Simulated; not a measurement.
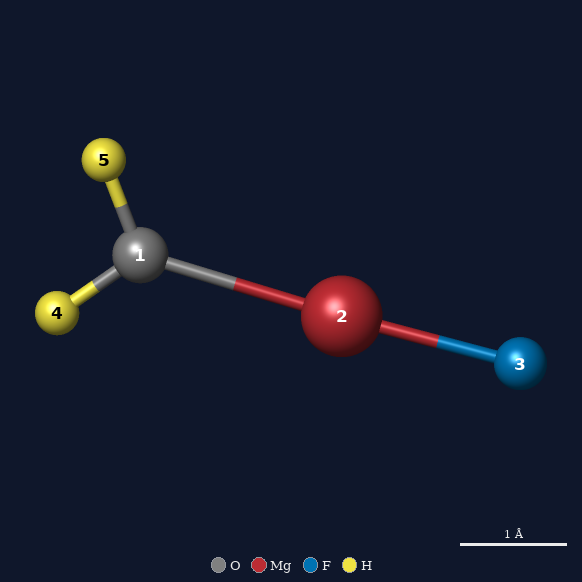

Orthographic view with a scale bar. State: charge +1, singlet. Computed geometry: PBE-D4/def2-SVP optimisation. No frequency run is at hand to confirm it as a minimum.

Write Cartesian coordinates in Å in the frame of the picture: x to the right, y up, z towards the viewer, origin at the mean of the atomic positions.

```xyz
5
FH2MgO
O   -0.87   0.25  -0.03
Mg   1.03  -0.33   0.02
F    2.72  -0.77   0.08
H   -1.66  -0.30  -0.25
H   -1.22   1.15   0.17
```

Run time: the run behind this (5 atoms in its input) needed 12 s on 2 threads of Arm Neoverse V2. The host was shared, so the time is rough. The program was a development build.
